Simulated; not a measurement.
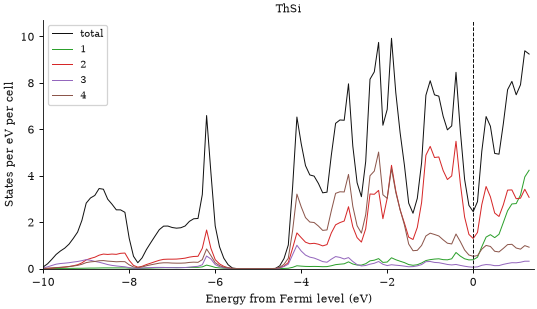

Density of states. Energies are counted from the Fermi level. The partial curves are projected on Löwdin-orthogonalised atomic shells.

The material is ThSi, space group Pnma (No. 62), 8 atoms in the cell, FeB type.

DFT PBE+U by linear response, scalar-relativistic, plane waves, PAW, no spin polarisation, 4×6×4 k mesh, Gaussian smearing of 0.05 eV.

Question: Assign each number in the legend. The candidates: Si 3p, Th 5f, Th 6d, Th 7s.

Answer: 1 is Th 5f; 2 is Th 6d; 3 is Th 7s; 4 is Si 3p.

Question: Metal or insulator, and how many states lie at the Fermi level?

Answer: It is a metal. The density of states at the Fermi level isn't well fixed here: it changes fast, and within 0.3 eV it runs from 2.5 to 6.5 per eV and cell.

Spin-orbit coupling is left out, which matters for Th.

Run time: the run behind this (8 atoms in its input) took 73 s of wall time on 8 threads of Arm Neoverse V1, with a peak memory of 1.7 GiB. The host was shared, so the time is rough. The program was a development build.
